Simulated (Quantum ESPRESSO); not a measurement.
# Band gap under strain: F-GeGe-F chair monolayer

Runs of an F-GeGe-F chair monolayer, by PBE in Quantum ESPRESSO; each point is a run of its own.

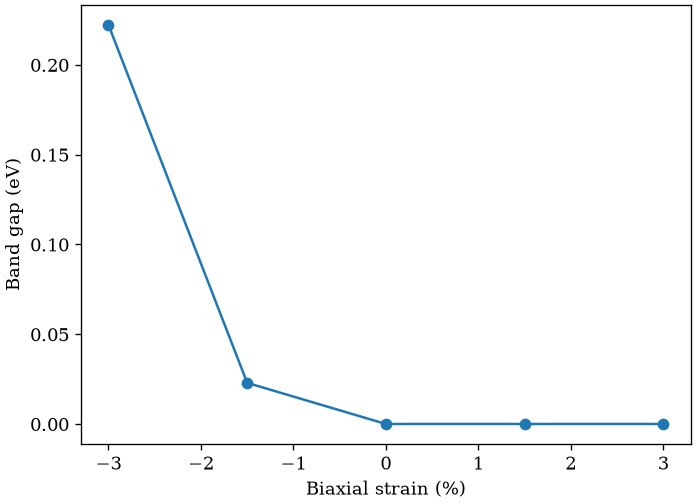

The gap is 0.00 eV in the starting cell, from which the strain counts, 0.22 eV at −3 % and 0.00 eV at +3 %. The gaps are taken between the mesh's k-points, so a finer mesh can make them a little smaller.

| Biaxial strain (%) | Band gap (eV) |
| --- | --- |
| −3 | 0.222 |
| −1.5 | 0.0229 |
| 0 | 0 |
| 1.5 | 0 |
| 3 | 0 |

Values given without a source come from calculations.

The run (Quantum ESPRESSO, whole script of 5 runs, PBE, GeF, k-mesh 12×12×1, cutoff 72 Ry) took 15 min on 4 MPI ranks of Arm Neoverse V1, shared host.

[This study's Quantum ESPRESSO runs used version 7.5.]
